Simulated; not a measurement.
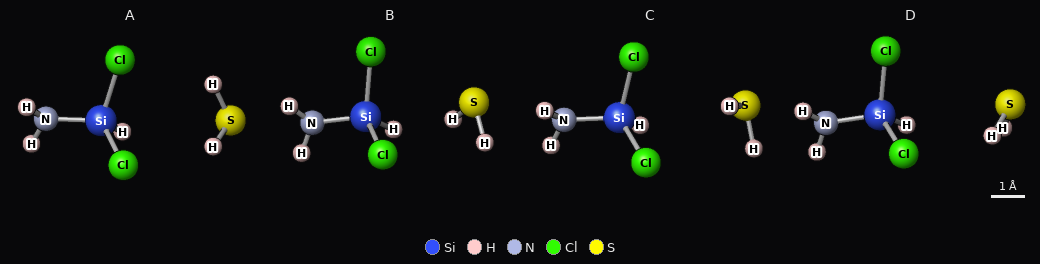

4 geometries from one relaxation of SiNH5SCl2, in shuffled order. Style: ball-and-stick. Shown face on.

The run was meant to prepare an end point of a later path (reaction) calculation, from a guessed geometry; whether the relaxed structure still is that end point isn't judged here.

Computed with RKS PBE-D4/6-31G* in the program. Settings: no spin polarisation; force threshold 0.03 eV/Å; at most 50 steps.

### Put them in the order of the run, from the start to the converged end.

B, D, C, A. They are steps 0, 11, 28, 45, at +6.02 kcal/mol, +1.27 kcal/mol, +0.45 kcal/mol relative to the last. The energy falls by 6.02 kcal/mol in 39 accepted moves (45 points after the start). The largest force component goes from 0.66 to 0.01 eV/Å. The line search rejected the trial steps at points 4, 8, 17, 21, 27, 37 of the run, counted from 0. The forces were under the threshold at step 28 (counted from 0), but the run went on from there. The largest moves after the best rigid fit, 1.87 Å, are those of H atoms. By element the largest moves are H 1.87 Å, S 0.91 Å, Cl 0.51 Å, Si 0.26 Å, N 0.25 Å. Among the contacts that change: H–S 1.382 → 1.359 Å, H–Si 1.471 → 1.483 Å, Cl–Si 2.064 → 2.073 Å, N–Si 1.726 → 1.717 Å. Bond angles that change, for instance: Cl–Si–Cl 110.3° → 106.3°, N–Si–Cl 104.2° → 106.8°, Si–N–H 117.3° → 119.8°.

A run of the PBE-D4/6-31G* relaxation behind this (10 atoms in its input) needed 1.9 min (wall time) on 2 threads of Arm Neoverse V1, with a peak memory of 0.15 GiB. Launch command: `dft run input.yaml --threads 2 --pin off --max-ram 3072MiB --backend cpu --events-out ev --progress --plain --runs-dir out`. The host was shared with other jobs. The program was a development build.
